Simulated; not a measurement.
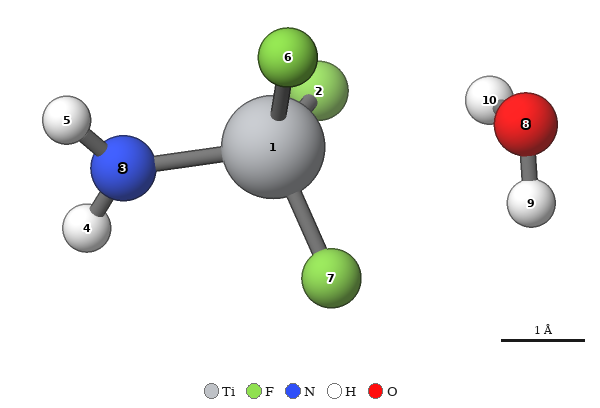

Figure 1. The input geometry (ball-and-stick view, seen at a tilt; atoms are numbered from 1 in the order of the input). Sticks mark near contacts.

Geometry relaxation, with input and output: TiNH4OF3

System: TiNH4OF3.
Method: RKS B3LYP-D4/def2-SVP.

It belongs to a series of runs on one base structure; here: end point A relaxed. Figures and captions count atoms from 1; the log counts them from 0 in places.

The program's output:
```
The last accepted step is kept in [file] (removed where the run ends without a failure and the disk answers)
Engine: dft, x86_64-unknown-linux-gnu
Functional definition: B3LYP
  parameter a0 = 0.2
  parameter ax = 0.72
  parameter ac = 0.81
  exchange = (1 - a0 - ax)*slater_x + ax*b88_x + a0*exact_x
  correlation = (1 - ac)*vwn_rpa_c + ac*lyp_c
1337 factors; integrals over basis functions are off by at most 5.4e-4 eV
mean field evaluation 1: about -34845.5814 eV, gradient 9.8e1 eV
mean field evaluation 2: about -34494.1385 eV, gradient 4.2e2 eV
mean field evaluation 4: about -34861.9967 eV, gradient 2.6e1 eV
mean field evaluation 8: about -34863.3966 eV, gradient 8.6e-2 eV
mean field evaluation 16: about -34863.4359 eV, gradient 4.2e-4 eV
mean field -34863.43587012 eV, -1281.2076369411 hartree, gradient 3.6e-5 eV, S^2 0.000000; 0 other end points of the search recorded, 0 dependent functions left out
the calculation of the forces begins
reference -34863.43623497 eV, -1281.2076503492 hartree; 34, 34 occupied and 87, 87 virtual orbitals, 1337 factors
relax step   1: F+E_penalty+E_count = -34863.72229999 eV  Δ(F+E_penalty+E_count) = +0.000e0 eV  max|allowed force component| = 8.620e-1 eV/Å  Δτ_max = 0.0000 Å  (31 SCF iters, accepted)
these checks for a lower state are left out or cut short: starts, cluster_reference, orbital_swaps, neighbouring_geometries, increment
1337 factors; integrals over basis functions are off by at most 5.8e-4 eV
mean field -34863.49317854 eV, -1281.2097429869 hartree, gradient 1.1e-5 eV, S^2 0.000000; 0 other end points of the search recorded, 0 dependent functions left out
the calculation of the forces begins
reference -34863.49354337 eV, -1281.2097563941 hartree; 34, 34 occupied and 87, 87 virtual orbitals, 1337 factors
relax step   2: F+E_penalty+E_count = -34863.78724373 eV  Δ(F+E_penalty+E_count) = -6.494e-2 eV  max|allowed force component| = 1.075e0 eV/Å  Δτ_max = 0.1987 Å  (33 SCF iters, accepted)
these checks for a lower state are left out or cut short: starts, cluster_reference, orbital_swaps, neighbouring_geometries, increment
1337 factors; integrals over basis functions are off by at most 5.3e-4 eV
mean field evaluation 32: about -34863.5999 eV, gradient 2.3e-5 eV
mean field -34863.59990808 eV, -1281.2136652251 hartree, gradient 2.3e-5 eV, S^2 0.000000; 0 other end points of the search recorded, 0 dependent functions left out
the calculation of the forces begins
reference -34863.60027283 eV, -1281.2136786295 hartree; 34, 34 occupied and 87, 87 virtual orbitals, 1337 factors
relax step   3: F+E_penalty+E_count = -34863.90241001 eV  Δ(F+E_penalty+E_count) = -1.152e-1 eV  max|allowed force component| = 9.417e-1 eV/Å  Δτ_max = 0.1927 Å  (33 SCF iters, accepted)
these checks for a lower state are left out or cut short: starts, cluster_reference, orbital_swaps, neighbouring_geometries, increment
1337 factors; integrals over basis functions are off by at most 5.0e-4 eV
mean field -34863.64983220 eV, -1281.2154999029 hartree, gradient 1.3e-5 eV, S^2 0.000000; 0 other end points of the search recorded, 0 dependent functions left out
the calculation of the forces begins
reference -34863.65019719 eV, -1281.2155133158 hartree; 34, 34 occupied and 87, 87 virtual orbitals, 1337 factors
relax step   4: F+E_penalty+E_count = -34863.95881747 eV  Δ(F+E_penalty+E_count) = -5.641e-2 eV  max|allowed force component| = 1.099e0 eV/Å  Δτ_max = 0.1929 Å  (35 SCF iters, accepted)
these checks for a lower state are left out or cut short: starts, cluster_reference, orbital_swaps, neighbouring_geometries, increment
1337 factors; integrals over basis functions are off by at most 4.1e-4 eV
mean field -34863.61932790 eV, -1281.2143788905 hartree, gradient 9.7e-6 eV, S^2 0.000000; 0 other end points of the search recorded, 0 dependent functions left out
the calculation of the forces begins
reference -34863.61969323 eV, -1281.2143923162 hartree; 34, 34 occupied and 87, 87 virtual orbitals, 1337 factors
relax step   5: F+E_penalty+E_count = -34863.92593575 eV  Δ(F+E_penalty+E_count) = +3.288e-2 eV  max|allowed force component| = 1.115e0 eV/Å  Δτ_max = 0.1571 Å  (42 SCF iters, rejected (line search))
these checks for a lower state are left out or cut short: starts, cluster_reference, orbital_swaps, neighbouring_geometries, increment
1337 factors; integrals over basis functions are off by at most 4.0e-4 eV
mean field -34863.67858590 eV, -1281.2165565818 hartree, gradient 1.5e-5 eV, S^2 0.000000; 0 other end points of the search recorded, 0 dependent functions left out
the calculation of the forces begins
reference -34863.67895099 eV, -1281.2165699985 hartree; 34, 34 occupied and 87, 87 virtual orbitals, 1337 factors
relax step   6: F+E_penalty+E_count = -34863.98528997 eV  Δ(F+E_penalty+E_count) = -2.647e-2 eV  max|allowed force component| = 2.116e-1 eV/Å  Δτ_max = 0.0773 Å  (34 SCF iters, accepted)
these checks for a lower state are left out or cut short: starts, cluster_reference, orbital_swaps, neighbouring_geometries, increment
1337 factors; integrals over basis functions are off by at most 3.4e-4 eV
mean field -34863.68117310 eV, -1281.2166516597 hartree, gradient 9.5e-6 eV, S^2 0.000000; 0 other end points of the search recorded, 0 dependent functions left out
the calculation of the forces begins
reference -34863.68153837 eV, -1281.2166650831 hartree; 34, 34 occupied and 87, 87 virtual orbitals, 1337 factors
relax step   7: F+E_penalty+E_count = -34863.98873849 eV  Δ(F+E_penalty+E_count) = -3.449e-3 eV  max|allowed force component| = 7.640e-2 eV/Å  Δτ_max = 0.0349 Å  (35 SCF iters, accepted)
these checks for a lower state are left out or cut short: starts, cluster_reference, orbital_swaps, neighbouring_geometries, increment
1337 factors; integrals over basis functions are off by at most 3.1e-4 eV
mean field evaluation 64: about -34863.6362 eV, gradient 1.3e-2 eV
mean field -34863.68223687 eV, -1281.2166907522 hartree, gradient 9.1e-6 eV, S^2 0.000000; 0 other end points of the search recorded, 0 dependent functions left out
the calculation of the forces begins
reference -34863.68260205 eV, -1281.2167041724 hartree; 34, 34 occupied and 87, 87 virtual orbitals, 1337 factors
relax step   8: F+E_penalty+E_count = -34863.98978555 eV  Δ(F+E_penalty+E_count) = -1.047e-3 eV  max|allowed force component| = 4.324e-2 eV/Å  Δτ_max = 0.0402 Å  (37 SCF iters, accepted)
these checks for a lower state are left out or cut short: starts, cluster_reference, orbital_swaps, neighbouring_geometries, increment
1337 factors; integrals over basis functions are off by at most 3.1e-4 eV
mean field -34863.68239667 eV, -1281.2166966249 hartree, gradient 1.4e-5 eV, S^2 0.000000; 0 other end points of the search recorded, 0 dependent functions left out
the calculation of the forces begins
reference -34863.68276188 eV, -1281.2167100463 hartree; 34, 34 occupied and 87, 87 virtual orbitals, 1337 factors
relax step   9: F+E_penalty+E_count = -34863.98987028 eV  Δ(F+E_penalty+E_count) = -8.474e-5 eV  max|allowed force component| = 1.192e-2 eV/Å  Δτ_max = 0.0055 Å  (28 SCF iters, accepted)
```

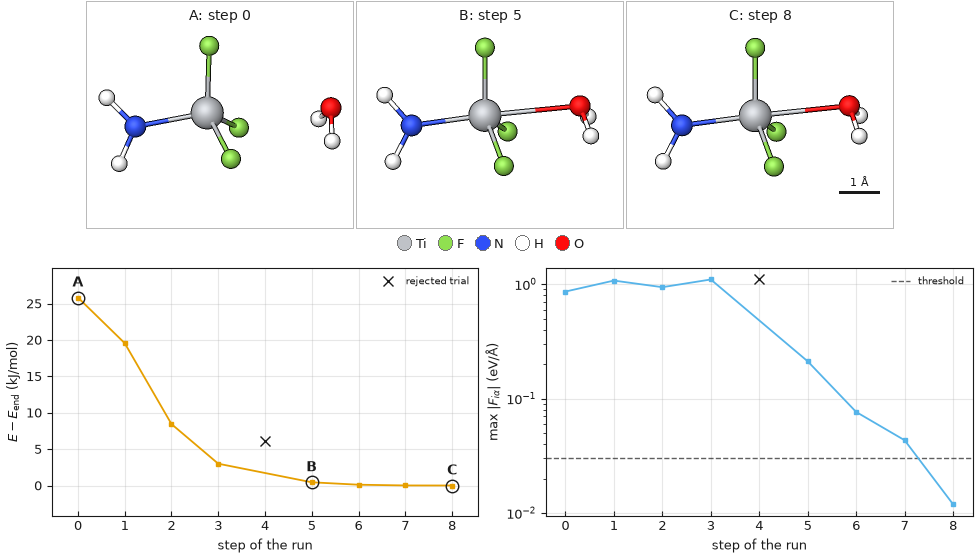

Figure 2. Frames of the relaxation (ball-and-stick view, seen on its broad side) above the curves, on which the letters mark them (the first geometry is step 0 here and step 1 in the log).

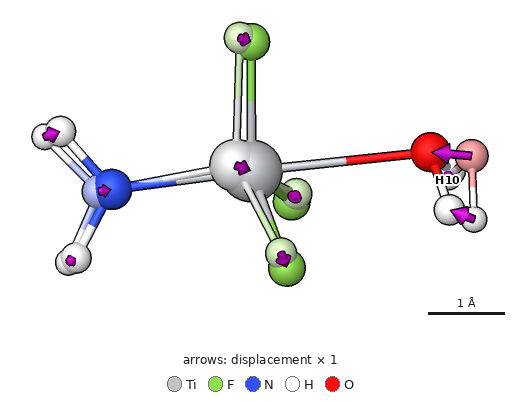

Figure 3. Start (faint) and end (solid) with the displacements as pink arrows, at true length (ball-and-stick view, seen on its broad side). The two geometries are laid on each other by the best rigid fit. The energy falls by 25.8 kJ/mol in 8 geometry steps. Largest force component: 0.86 eV/Å at the start, 0.012 eV/Å at the end. The line search rejected the trial step at point 4 (counted from 0) and went back. The largest move after the best rigid fit is that of O8, 0.55 Å. By element the largest moves are O 0.55 Å, H 0.37 Å, F 0.24 Å, Ti 0.23 Å, N 0.18 Å. Among the contacts that change: Ti1–O8 3.108 → 2.377 Å, Ti1–F2 1.806 → 1.782 Å, Ti1–F7 1.755 → 1.778 Å, O8–H10 0.986 → 0.970 Å. New bonds form: Ti1–O8 (3.11 → 2.38 Å). Among the angles that change: N3–Ti1–F6 103.6° → 97.6°, F6–Ti1–F7 117.4° → 123.1°, N3–Ti1–F7 106.1° → 100.5°. (Atoms are counted from 1 in the order of the input.)

```
1337 factors; integrals over basis functions are off by at most 3.1e-4 eV
mean field -34863.68239667 eV, -1281.2166966249 hartree, gradient 1.4e-5 eV, S^2 0.000000; 1 other end points of the search recorded, 0 dependent functions left out
the calculation of the forces begins
reference -34863.68276188 eV, -1281.2167100463 hartree; 34, 34 occupied and 87, 87 virtual orbitals, 1337 factors
Total energy: -34863.99023550 eV, -1281.2280094931 hartree
Atom 0 at     0.059072     0.060427     0.014599 Å, force    -0.000068    -0.001085     0.004122 eV/Å
Atom 1 at     0.262987    -0.107338     1.776739 Å, force     0.000994     0.001730    -0.003875 eV/Å
Atom 2 at     1.792536     0.001010    -0.650198 Å, force     0.011231    -0.000188    -0.004155 eV/Å
Atom 3 at     2.373486    -0.834947    -0.696895 Å, force    -0.007339     0.002043     0.002547 eV/Å
Atom 4 at     2.293952     0.813811    -1.004447 Å, force    -0.003182    -0.001862     0.001572 eV/Å
Atom 5 at    -0.354231     1.660452    -0.562498 Å, force    -0.000722     0.001287     0.002066 eV/Å
Atom 6 at    -0.608979    -1.428532    -0.690169 Å, force    -0.001263    -0.000581    -0.000291 eV/Å
Atom 7 at    -2.184798     0.059649     0.798025 Å, force     0.001010    -0.003204     0.009854 eV/Å
Atom 8 at    -2.504170    -0.802083     0.488967 Å, force     0.000165    -0.000632     0.000076 eV/Å
Atom 9 at    -2.042653    -0.052152     1.751176 Å, force    -0.000827     0.002495    -0.011915 eV/Å
Dipole moment:    -0.003436    -0.263219     0.101607 e Å
```

Trajectory as extended XYZ (Å, eV, eV/Å), 9 frames, from step=1 to step=9:
```
10
Properties=species:S:1:pos:R:3:forces:R:3 step=1 energy=-34863.72230
Ti    0.1986    0.1339   -0.1596   -0.4028  -0.1321   0.8620
F     0.1294   -0.0376    1.6373    0.0425   0.0733  -0.7279
N     1.9664   -0.0027   -0.6668   -0.0019   0.0841  -0.0128
H     2.5033   -0.8673   -0.6578    0.0425  -0.0582  -0.0023
H     2.5377    0.7854   -0.9723   -0.0214  -0.0359   0.0096
F    -0.2717    1.7046   -0.7380   -0.0106   0.0245   0.0048
F    -0.6151   -1.2584   -0.8532    0.0276   0.0172   0.0141
O    -2.6464   -0.0299    1.0809    0.8215  -0.0403   0.3987
H    -2.7319   -0.9360    0.7506    0.0052  -0.0031  -0.0116
H    -1.9831   -0.1217    1.8042   -0.5027   0.0704  -0.5346
10
Properties=species:S:1:pos:R:3:forces:R:3 step=2 energy=-34863.78724
Ti    0.1620    0.1291   -0.1360   -0.5106  -0.1134   0.5255
F     0.1237   -0.0415    1.6448    0.1925   0.0263  -0.2296
N     1.9322   -0.0025   -0.6531    0.0409   0.0238  -0.0232
H     2.4736   -0.8663   -0.6499   -0.0077   0.0077   0.0016
H     2.5014    0.7852   -0.9631   -0.0292  -0.0321   0.0113
F    -0.3010    1.7015   -0.7176    0.0019   0.0943  -0.0194
F    -0.6355   -1.2676   -0.8375    0.0756  -0.1096  -0.0778
O    -2.4833    0.0001    0.9713    0.5566  -1.0753   0.7223
H    -2.7150   -0.9340    0.7551    0.1430   0.8240  -0.0507
H    -1.9708   -0.1336    1.8112   -0.4629   0.3544  -0.8600
10
Properties=species:S:1:pos:R:3:forces:R:3 step=3 energy=-34863.90241
Ti    0.0986    0.0865   -0.0731   -0.3659   0.0740   0.2654
F     0.1855   -0.0927    1.7005    0.0644  -0.0136   0.0060
N     1.8616   -0.0006   -0.6379    0.0283   0.0407  -0.0696
H     2.4244   -0.8515   -0.6492   -0.0285   0.0351   0.0032
H     2.4071    0.8004   -0.9559   -0.0334  -0.0372   0.0126
F    -0.3995    1.6564   -0.6404    0.1035   0.0964  -0.0426
F    -0.6409   -1.3411   -0.7825    0.0233  -0.2361  -0.0996
O    -2.3317    0.0589    0.8680    0.4663  -0.9417   0.7452
H    -2.6012   -0.8583    0.6404    0.1066   0.6332  -0.0956
H    -1.9168   -0.0878    1.7555   -0.3646   0.3492  -0.7250
10
Properties=species:S:1:pos:R:3:forces:R:3 step=4 energy=-34863.95882
Ti    0.0279    0.0615   -0.0280    0.0801   0.0081   0.0973
F     0.2057   -0.1245    1.7452    0.1042  -0.0039  -0.0108
N     1.7865    0.0026   -0.6269    0.0444   0.0265  -0.0597
H     2.3631   -0.8388   -0.6431   -0.0233   0.0367   0.0020
H     2.3194    0.8110   -0.9472   -0.0355  -0.0340   0.0087
F    -0.4190    1.6449   -0.6155    0.0921   0.0795  -0.0360
F    -0.6349   -1.4061   -0.7678   -0.0008  -0.0779  -0.0050
O    -2.1518    0.0756    0.8004   -0.0324  -0.4341   1.0994
H    -2.4867   -0.8013    0.5506   -0.0533   0.0926  -0.1805
H    -1.9228   -0.0546    1.7576   -0.1756   0.3065  -0.9153
10
Properties=species:S:1:pos:R:3:forces:R:3 step=5 energy=-34863.92594 accepted=F
Ti    0.0045    0.0886    0.0411    1.1152  -0.0829  -0.6094
F     0.2071   -0.0732    1.8077   -0.0830   0.0283  -0.0035
N     1.7598   -0.0138   -0.6532   -0.7036  -0.0041   0.4073
H     2.3494   -0.8427   -0.7008   -0.0403  -0.0214  -0.0049
H     2.2459    0.8079   -1.0001    0.0745   0.0836  -0.0445
F    -0.2816    1.7072   -0.5715   -0.2083  -0.1149   0.0921
F    -0.6062   -1.4448   -0.6314   -0.1183   0.1193   0.0374
O    -2.2280    0.0666    0.7986    0.2212  -0.1869  -0.0160
H    -2.4770   -0.8059    0.4428   -0.0081   0.1685   0.1148
H    -1.8866   -0.1195    1.6921   -0.2492   0.0105   0.0267
10
Properties=species:S:1:pos:R:3:forces:R:3 step=6 energy=-34863.98529
Ti    0.0583    0.0675   -0.0093   -0.0190  -0.1098   0.1594
F     0.2261   -0.1063    1.7619    0.0781   0.0271  -0.0963
N     1.8050    0.0010   -0.6465   -0.0827   0.0136   0.0227
H     2.3847   -0.8362   -0.6866   -0.0096   0.0075   0.0049
H     2.3139    0.8154   -0.9867    0.0016  -0.0099   0.0003
F    -0.3580    1.6628   -0.5922   -0.0088   0.0153  -0.0083
F    -0.6143   -1.4196   -0.7080    0.0286   0.0257  -0.0245
O    -2.1951    0.0582    0.8169   -0.0591  -0.0049  -0.2062
H    -2.5354   -0.8003    0.5222    0.0058   0.0112  -0.0636
H    -1.9980   -0.0722    1.7536    0.0650   0.0243   0.2116
10
Properties=species:S:1:pos:R:3:forces:R:3 step=7 energy=-34863.98874
Ti    0.0513    0.0605    0.0077    0.0764  -0.0052  -0.0089
F     0.2596   -0.1089    1.7713   -0.0436   0.0081  -0.0101
N     1.7899    0.0010   -0.6450   -0.0187   0.0170  -0.0115
H     2.3724   -0.8340   -0.6870   -0.0033  -0.0014   0.0019
H     2.2940    0.8163   -0.9897   -0.0005  -0.0071  -0.0014
F    -0.3612    1.6584   -0.5758   -0.0018   0.0042   0.0055
F    -0.6092   -1.4301   -0.6966   -0.0142  -0.0103  -0.0028
O    -2.1884    0.0640    0.8008    0.0141  -0.0256  -0.0414
H    -2.5224   -0.7944    0.4967    0.0107   0.0196  -0.0036
H    -1.9989   -0.0625    1.7428   -0.0191   0.0007   0.0724
10
Properties=species:S:1:pos:R:3:forces:R:3 step=8 energy=-34863.98979
Ti    0.0597    0.0594    0.0156   -0.0277   0.0058  -0.0432
F     0.2606   -0.1077    1.7768    0.0139  -0.0020   0.0335
N     1.7925    0.0011   -0.6504    0.0309  -0.0055  -0.0029
H     2.3747   -0.8343   -0.6973   -0.0147   0.0106   0.0030
H     2.2935    0.8147   -1.0039   -0.0069  -0.0062   0.0023
F    -0.3563    1.6585   -0.5625    0.0067  -0.0008   0.0035
F    -0.6094   -1.4296   -0.6884    0.0048   0.0009   0.0007
O    -2.1842    0.0613    0.7979   -0.0042  -0.0049   0.0030
H    -2.5062   -0.7990    0.4877    0.0008  -0.0003  -0.0010
H    -2.0376   -0.0540    1.7498   -0.0036   0.0024   0.0013
10
Properties=species:S:1:pos:R:3:forces:R:3 step=9 energy=-34863.98987
Ti    0.0591    0.0604    0.0146   -0.0001  -0.0011   0.0041
F     0.2630   -0.1073    1.7767    0.0010   0.0017  -0.0039
N     1.7925    0.0010   -0.6502    0.0112  -0.0002  -0.0042
H     2.3735   -0.8349   -0.6969   -0.0073   0.0020   0.0025
H     2.2940    0.8138   -1.0044   -0.0032  -0.0019   0.0016
F    -0.3542    1.6605   -0.5625   -0.0007   0.0013   0.0021
F    -0.6090   -1.4285   -0.6902   -0.0013  -0.0006  -0.0003
O    -2.1848    0.0596    0.7980    0.0010  -0.0032   0.0099
H    -2.5042   -0.8021    0.4890    0.0002  -0.0006   0.0001
H    -2.0427   -0.0522    1.7512   -0.0008   0.0025  -0.0119
```

The run was set up as follows.

Input:
```yaml
crystal:
  periodic: [false, false, false]
  atoms:
    - { symbol: Ti, position_ang: [0.198627, 0.133901, -0.159631] }
    - { symbol: F, position_ang: [0.129375, -0.037612, 1.637313] }
    - { symbol: "N", position_ang: [1.966408, -0.002654, -0.666756] }
    - { symbol: H, position_ang: [2.503307, -0.867331, -0.657827] }
    - { symbol: H, position_ang: [2.537698, 0.785386, -0.972322] }
    - { symbol: F, position_ang: [-0.271744, 1.704633, -0.738015] }
    - { symbol: F, position_ang: [-0.615141, -1.258366, -0.853164] }
    - { symbol: O, position_ang: [-2.646405, -0.029943, 1.080896] }
    - { symbol: H, position_ang: [-2.731851, -0.936013, 0.750566] }
    - { symbol: H, position_ang: [-1.983072, -0.121703, 1.804239] }
basis:
  gaussian: { orbitals: def2-SVP }
hamiltonian:
  xc: b3lyp
  dispersion: d4
relax:
  f_tol: 0.03
  max_steps: 50
```

Launched with:
```bash
dft run input.yaml --threads 4 --pin off --max-ram 5120MiB --backend cpu --events-out ev --progress --plain --runs-dir out
```

Key numbers:

```tsv
quantity	value
outcome	converged
total energy	−34863.9902 eV
mean-field energy	−34863.6828 eV
largest force (length of the vector) at the end	0.012 eV/Å
hardware	4 threads of AMD EPYC (Zen 3), 189 GiB of memory available, shared host
wall time	58 s (CPU time 3.2 min)
peak memory	0.34 GiB
```
